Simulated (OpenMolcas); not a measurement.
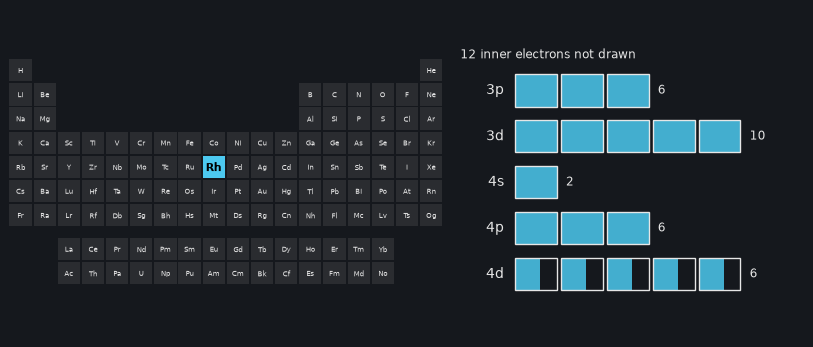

Figure 1. Left, the place of rhodium in the periodic table; right, the outer shells of the leading configuration of the lowest level: a box for each of the 2l + 1 orbitals, shaded by the share of the shell that is filled, with the electron count at the right.

## Rh³⁺ complex: multiconfigurational calculation (part 1 of 2)

System: Rh³⁺ with 6 ligands (F; octahedron, 1.975 Å), embedded in K2NaGaF6 by model potentials and point charges, whose field is part of the energies.
Method: state-averaged CASSCF, active space 6 electrons in the shell 4d, basis ANO-RCC-VTZP on the metal and ANO-RCC-VDZP on the ligands, DKH2 scalar Hamiltonian, spin-orbit coupling by RASSI with atomic mean-field integrals (OpenMolcas).

### Input file
```
&GATEWAY
Basis set
Rh.ANO-RCC-VTZP.
Rh1 0.0 0.0 0.0 Angstrom
End of basis
Basis set
F.ANO-RCC-VDZP.
L1 1.975000 0.000000 0.000000 Angstrom
L2 0.000000 1.975000 0.000000 Angstrom
L3 0.000000 0.000000 1.975000 Angstrom
End of basis
Basis set
Na.EMB-AIMP.Barandiaran.6s3p.1s1p.ECP.K2NaGaF6.
PseudoCharge
* 3 symmetry-unique lattice sites within 7.6 angstrom
End of basis
Basis set
K.EMB-AIMP.Barandiaran.0s.0s.ECP.K2NaGaF6.
PseudoCharge
* 16 symmetry-unique lattice sites within 7.6 angstrom
End of basis
Basis set
Na.EMB-AIMP.Barandiaran.0s.0s.ECP.K2NaGaF6.
PseudoCharge
* 4 symmetry-unique lattice sites within 7.6 angstrom
End of basis
Basis set
F.EMB-AIMP.Barandiaran.0s.0s.ECP.K2NaGaF6.
PseudoCharge
* 39 symmetry-unique lattice sites within 7.6 angstrom
End of basis
Basis set
Ga.EMB-AIMP.Barandiaran.0s.0s.ECP.K2NaGaF6.
PseudoCharge
* 6 symmetry-unique lattice sites within 7.6 angstrom
End of basis
Symmetry
XYZ
AngMom=0.0 0.0 0.0
AMFI
RICD
XField
1521 Angstrom 0
* Evjen-weighted lattice charges
&SEWARD
&RASSCF
FileOrb=start.orb
Symmetry=1
Spin=5
nActEl=6 0 0
Inactive=24 24
Ras2=5 0
CIRoot=5 5 1
SDav=5
CIMx=300
Iter=150 100
PrWF=0.3
OrbListing=Nothing
MaxOrb=0
LevShft=1.0
>>> COPY $Project.JobIph JOB001
&RASSCF
FileOrb=start.orb
Symmetry=1
Spin=3
nActEl=6 0 0
Inactive=24 24
Ras2=5 0
CIRoot=45 45 1
SDav=45
CIMx=300
Iter=150 100
PrWF=0.3
OrbListing=Nothing
MaxOrb=0
LevShft=1.0
>>> COPY $Project.JobIph JOB002
&RASSCF
FileOrb=start.orb
Symmetry=1
Spin=1
nActEl=6 0 0
Inactive=24 24
Ras2=5 0
CIRoot=50 50 1
SDav=50
CIMx=300
Iter=150 100
PrWF=0.3
OrbListing=Nothing
MaxOrb=0
LevShft=1.0
>>> COPY $Project.JobIph JOB003
&RASSI
NrOfJobIphs=3 5 45 50
1 2 3 4 5
1 2 3 4 5 6 7 8 9 10 11 12 13 14 15 16 17 18 19 20 21 22 23 24 25 26 27
28 29 30 31 32 33 34 35 36 37 38 39 40 41 42 43 44 45
1 2 3 4 5 6 7 8 9 10 11 12 13 14 15 16 17 18 19 20 21 22 23 24 25 26 27
28 29 30 31 32 33 34 35 36 37 38 39 40 41 42 43 44 45 46 47 48 49 50
IphNames
JOB001
JOB002
JOB003
EJob
SpinOrbit
DIPRint=1.0
SOCoupling=1000.0
Subsets=2
Property=9
'ANGMOM' 1 'ANGMOM' 2 'ANGMOM' 3 'MLTPL  1' 1 'MLTPL  1' 2 'MLTPL  1' 3
'AMFI' 1 'AMFI' 2 'AMFI' 3
SOProperty=3
'ANGMOM' 1 'ANGMOM' 2 'ANGMOM' 3
```

The file start.orb holds starting orbitals from an earlier step. A driver script formed the levels outside the program, from RASSI's spin-orbit matrix and the active-space energies, averaged over the components of each term or state.

Run as:
```bash
OMP_NUM_THREADS=1 MOLCAS_MEM=2457 MOLCAS_PROJECT=a pymolcas a.inp > a.log  # once for each step of the input, in one work folder
```

### Output (extracts)
```
--- SEWARD ---
Basis set label: RH.ANO-RCC...7S6P4D2F1G.

      Electronic valence basis set:
      ------------------
      Associated Effective Charge  45.000000 au
      Associated Actual Charge     45.000000 au
      Nuclear Model: Point charge

      Shell  nPrim  nBasis  Cartesian Spherical Contaminant
         s      21       7        X
         p      18       6        X
         d      13       4                 X
         f       6       2                 X
         g       4       1                 X
                  Relativistic Douglas-Kroll-Hess integrals:
                    - DKH order of Hamiltonian: 2
                    - DKH order of Properties : 0
                  Atomic mean-field integrals
--- RASSCF ---
Wave function specifications:
      -----------------------------

      Number of closed shell electrons          96
      Number of electrons in active shells       6
      Max number of holes in RAS1 space          0
      Max nr of electrons in RAS3 space          0
      Number of inactive orbitals               48
      Number of active orbitals                  5
      Number of secondary orbitals             123
      Spin quantum number                      2.0
      State symmetry                             1
Orbital specifications:
      -----------------------

      Symmetry species                           1   2
                                                ag  au
      Frozen orbitals                            0   0
      Inactive orbitals                         24  24
      Active orbitals                            5   0
      RAS1 orbitals                              0   0
      RAS2 orbitals                              5   0
      RAS3 orbitals                              0   0
      Secondary orbitals                        61  62
      Deleted orbitals                           0   0
      Number of basis functions                 90  86
      Number of CSFs                             5
      Number of root(s) required                 5
      Iter CI   SX   CI       RASSCF       Energy    max ROT     max BLB   max BLB  Level Ln srch  Step   QN
          iter iter root      energy       change     param      element    value   shift minimum  type update
 Nr of preliminary CI iterations:   1
      Total energies have been shifted. Add                -5000.00 au
        1   1   11    0  -377.70388043    0.00E+00  -8.74E-02   29  35 1  3.82E-01*  1.23   0.00    SX    NO
        2   1   12    0  -378.62083285   -9.17E-01* -8.52E-02   12  32 2  1.12E-01*  0.90   0.00    SX    NO
        3   1   12    0  -378.76513266   -1.44E-01* -4.15E-02   24  27 1  3.87E-02*  0.77   0.00    SX    NO
        4   1   11    0  -378.78695224   -2.18E-02* -2.05E-02   24  27 1  1.90E-02*  0.73   0.00    SX    NO
        5   1   11    0  -378.79134546   -4.39E-03* -1.73E-02   24  27 1  9.82E-03*  0.72   1.92    LS   YES
        6   1   10    0  -378.79264252   -1.30E-03*  3.91E-03   25  31 1 -5.70E-03*  0.71   1.09    QN   YES
        7   1   10    0  -378.79287202   -2.30E-04*  2.31E-03    9  44 2 -2.17E-03*  0.71   1.60    LS   YES
        8   1    9    0  -378.79290930   -3.73E-05*  4.94E-04    8  43 2 -2.25E-03*  0.71   1.01    QN   YES
        9   1    9    0  -378.79292441   -1.51E-05*  2.27E-04    9  47 2 -6.10E-04*  0.71   1.04    QN   YES
       10   1    8    0  -378.79292592   -1.50E-06* -1.42E-04   12  42 2 -1.16E-04*  0.71   1.30    QN   YES
       11   1    7    0  -378.79292619   -2.77E-07* -6.25E-05    9  47 2  6.03E-05   0.71   1.31    QN   YES
       12   1    6    0  -378.79292624   -4.75E-08* -2.76E-05    9  47 2  2.49E-05   0.71   1.26    QN   YES
       13   1    5    0  -378.79292625   -6.85E-09  -6.58E-06   24  44 2  6.12E-06   0.71   1.20    QN   YES
      Convergence after 13 iterations
       14   1    5    0  -378.79292625   -4.33E-10  -6.58E-06   24  44 2  2.54E-06   0.71   1.20    QN   YES
      Natural orbitals and occupation numbers for root  1
      sym 1:   2.000000   1.000000   1.000000   1.000000   1.000000
      Natural orbitals and occupation numbers for root  2
      sym 1:   1.000000   1.000000   1.000000   2.000000   1.000000
      Natural orbitals and occupation numbers for root  3
      sym 1:   2.000000   1.000000   1.000000   1.000000   1.000000
::    RASSCF root number  1 Total energy:  -5378.83446749
::    RASSCF root number  2 Total energy:  -5378.83446749
::    RASSCF root number  3 Total energy:  -5378.83446749
::    RASSCF root number  4 Total energy:  -5378.73061439
::    RASSCF root number  5 Total energy:  -5378.73061439
--- RASSCF ---
Wave function specifications:
      -----------------------------

      Number of closed shell electrons          96
      Number of electrons in active shells       6
      Max number of holes in RAS1 space          0
      Max nr of electrons in RAS3 space          0
      Number of inactive orbitals               48
      Number of active orbitals                  5
      Number of secondary orbitals             123
      Spin quantum number                      1.0
      State symmetry                             1
Orbital specifications:
      -----------------------

      Symmetry species                           1   2
                                                ag  au
      Frozen orbitals                            0   0
      Inactive orbitals                         24  24
      Active orbitals                            5   0
      RAS1 orbitals                              0   0
      RAS2 orbitals                              5   0
      RAS3 orbitals                              0   0
      Secondary orbitals                        61  62
      Deleted orbitals                           0   0
      Number of basis functions                 90  86
      Number of CSFs                            45
      Number of root(s) required                45
      Iter CI   SX   CI       RASSCF       Energy    max ROT     max BLB   max BLB  Level Ln srch  Step   QN
          iter iter root      energy       change     param      element    value   shift minimum  type update
 Nr of preliminary CI iterations:   1
      Total energies have been shifted. Add                -5000.00 au
        1   1   10    0  -378.67679589    0.00E+00  -1.00E-02   28  34 1 -1.06E-02*  0.73   0.00    SX    NO
        2   1   10    0  -378.67816259   -1.37E-03* -5.65E-03   28  34 1 -5.28E-03*  0.72   0.00    SX    NO
        3   1    9    0  -378.67860362   -4.41E-04*  3.34E-03   28  34 1 -3.10E-03*  0.72   0.00    SX    NO
        4   1    9    0  -378.67875546   -1.52E-04*  2.09E-03   20  28 1 -1.78E-03*  0.72   0.00    SX    NO
        5   1    9    0  -378.67880905   -5.36E-05*  3.07E-03   20  28 1 -1.11E-03*  0.72   2.50    LS   YES
        6   1    8    0  -378.67883879   -2.97E-05*  1.66E-04   18  30 1 -3.30E-04*  0.72   1.01    QN   YES
        7   1    7    0  -378.67883926   -4.71E-07*  2.48E-04   18  30 1 -1.86E-04*  0.72   2.50    LS   YES
        8   1    7    0  -378.67883938   -1.16E-07*  4.43E-05   11  44 2 -3.00E-04*  0.72   0.66    QN   YES
        9   1    6    0  -378.67883951   -1.34E-07*  2.33E-05   24  34 2 -2.35E-05   0.72   0.99    QN   YES
       10   1    6    0  -378.67883952   -9.13E-09   2.10E-05   24  34 2 -1.42E-05   0.72   1.38    QN   YES
      Convergence after 10 iterations
       11   1    6    0  -378.67883953   -2.26E-09   2.10E-05   22  32 2 -3.13E-06   0.72   1.38    QN   YES
      Natural orbitals and occupation numbers for root  1
      sym 1:   1.977708   1.977755   1.013443   1.015352   0.015743
      Natural orbitals and occupation numbers for root  2
      sym 1:   1.977470   1.015590   0.015991   1.977756   1.013194
      Natural orbitals and occupation numbers for root  3
      sym 1:   1.015629   1.977757   0.016031   1.977430   1.013153
::    RASSCF root number  1 Total energy:  -5378.85118792
::    RASSCF root number  2 Total energy:  -5378.85118792
::    RASSCF root number  3 Total energy:  -5378.85118792
::    RASSCF root number  4 Total energy:  -5378.82716788
::    RASSCF root number  5 Total energy:  -5378.82716788
::    RASSCF root number  6 Total energy:  -5378.82716788
::    RASSCF root number  7 Total energy:  -5378.75550911
::    RASSCF root number  8 Total energy:  -5378.75550910
::    RASSCF root number  9 Total energy:  -5378.75550910
::    RASSCF root number 10 Total energy:  -5378.75142544
::    RASSCF root number 11 Total energy:  -5378.75142544
::    RASSCF root number 12 Total energy:  -5378.75142544
::    RASSCF root number 13 Total energy:  -5378.73865916
::    RASSCF root number 14 Total energy:  -5378.73865916
::    RASSCF root number 15 Total energy:  -5378.73730223
::    RASSCF root number 16 Total energy:  -5378.73730223
::    RASSCF root number 17 Total energy:  -5378.73730223
::    RASSCF root number 18 Total energy:  -5378.72385377
::    RASSCF root number 19 Total energy:  -5378.72385377
::    RASSCF root number 20 Total energy:  -5378.72385377
::    RASSCF root number 21 Total energy:  -5378.68611466
::    RASSCF root number 22 Total energy:  -5378.66328735
::    RASSCF root number 23 Total energy:  -5378.66328735
::    RASSCF root number 24 Total energy:  -5378.66328735
::    RASSCF root number 25 Total energy:  -5378.65086870
::    RASSCF root number 26 Total energy:  -5378.65086870
::    RASSCF root number 27 Total energy:  -5378.63998306
::    RASSCF root number 28 Total energy:  -5378.63998306
::    RASSCF root number 29 Total energy:  -5378.63998306
::    RASSCF root number 30 Total energy:  -5378.63884370
--- RASSCF ---
Wave function specifications:
      -----------------------------

      Number of closed shell electrons          96
      Number of electrons in active shells       6
      Max number of holes in RAS1 space          0
      Max nr of electrons in RAS3 space          0
      Number of inactive orbitals               48
      Number of active orbitals                  5
      Number of secondary orbitals             123
      Spin quantum number                      0.0
      State symmetry                             1
Orbital specifications:
      -----------------------

      Symmetry species                           1   2
                                                ag  au
      Frozen orbitals                            0   0
      Inactive orbitals                         24  24
      Active orbitals                            5   0
      RAS1 orbitals                              0   0
      RAS2 orbitals                              5   0
      RAS3 orbitals                              0   0
      Secondary orbitals                        61  62
      Deleted orbitals                           0   0
      Number of basis functions                 90  86
      Number of CSFs                            50
      Number of root(s) required                50
      Iter CI   SX   CI       RASSCF       Energy    max ROT     max BLB   max BLB  Level Ln srch  Step   QN
          iter iter root      energy       change     param      element    value   shift minimum  type update
 Nr of preliminary CI iterations:   1
      Total energies have been shifted. Add                -5000.00 au
        1   1    9    0  -378.62285274    0.00E+00  -5.65E-03   16  27 1 -5.09E-03*  0.71   0.00    SX    NO
        2   1    9    0  -378.62321697   -3.64E-04*  3.02E-03   16  27 1 -2.73E-03*  0.71   0.00    SX    NO
        3   1    9    0  -378.62333784   -1.21E-04* -1.71E-03   16  27 1 -1.51E-03*  0.71   0.00    SX    NO
        4   1    9    0  -378.62338075   -4.29E-05* -1.09E-03   19  28 1  9.32E-04*  0.71   0.00    SX    NO
        5   1    8    0  -378.62339651   -1.58E-05* -1.62E-03   19  28 1  5.97E-04*  0.71   2.50    LS   YES
        6   1    7    0  -378.62340581   -9.31E-06* -1.85E-04   18  30 1 -1.91E-04*  0.71   1.05    QN   YES
        7   1    7    0  -378.62340607   -2.52E-07* -2.09E-04   18  30 1 -1.12E-04*  0.71   2.13    LS   YES
        8   1    7    0  -378.62340615   -8.62E-08* -1.09E-04   28  31 1 -5.95E-05   0.71   0.91    QN   YES
        9   1    6    0  -378.62340620   -4.68E-08*  4.76E-05   16  27 1  1.90E-05   0.71   1.24    QN   YES
       10   1    5    0  -378.62340620   -4.90E-09  -5.33E-06   23  33 2 -7.22E-06   0.71   1.08    QN   YES
      Convergence after 10 iterations
       11   1    5    0  -378.62340620   -5.02E-10  -5.33E-06   24  34 2 -3.05E-06   0.71   1.08    QN   YES
      Natural orbitals and occupation numbers for root  1
      sym 1:   1.986908   0.019639   0.019639   1.986908   1.986908
      Natural orbitals and occupation numbers for root  2
      sym 1:   1.990766   0.015703   1.002080   1.990760   1.000691
      Natural orbitals and occupation numbers for root  3
      sym 1:   1.990767   1.002286   0.015908   1.990553   1.000486
::    RASSCF root number  1 Total energy:  -5378.91378478
::    RASSCF root number  2 Total energy:  -5378.81982564
::    RASSCF root number  3 Total energy:  -5378.81982563
::    RASSCF root number  4 Total energy:  -5378.81982563
::    RASSCF root number  5 Total energy:  -5378.77316101
::    RASSCF root number  6 Total energy:  -5378.77316101
::    RASSCF root number  7 Total energy:  -5378.77316101
::    RASSCF root number  8 Total energy:  -5378.71708555
::    RASSCF root number  9 Total energy:  -5378.71708555
::    RASSCF root number 10 Total energy:  -5378.71708555
::    RASSCF root number 11 Total energy:  -5378.71506301
::    RASSCF root number 12 Total energy:  -5378.71506301
::    RASSCF root number 13 Total energy:  -5378.71029195
::    RASSCF root number 14 Total energy:  -5378.68695959
::    RASSCF root number 15 Total energy:  -5378.68695959
::    RASSCF root number 16 Total energy:  -5378.68695959
::    RASSCF root number 17 Total energy:  -5378.68303936
::    RASSCF root number 18 Total energy:  -5378.68167157
::    RASSCF root number 19 Total energy:  -5378.68167157
::    RASSCF root number 20 Total energy:  -5378.68167157
::    RASSCF root number 21 Total energy:  -5378.64619396
::    RASSCF root number 22 Total energy:  -5378.64619396
::    RASSCF root number 23 Total energy:  -5378.62894100
::    RASSCF root number 24 Total energy:  -5378.62894100
::    RASSCF root number 25 Total energy:  -5378.62894100
::    RASSCF root number 26 Total energy:  -5378.60953069
::    RASSCF root number 27 Total energy:  -5378.60953069
::    RASSCF root number 28 Total energy:  -5378.60042856
::    RASSCF root number 29 Total energy:  -5378.59389085
::    RASSCF root number 30 Total energy:  -5378.59187830
```

(Continued in part 2.) Outcome of the run: converged.

The OpenMolcas run behind this (15 atoms in its input) took 56 s on one thread of Arm Neoverse V2. The host was shared with other jobs.
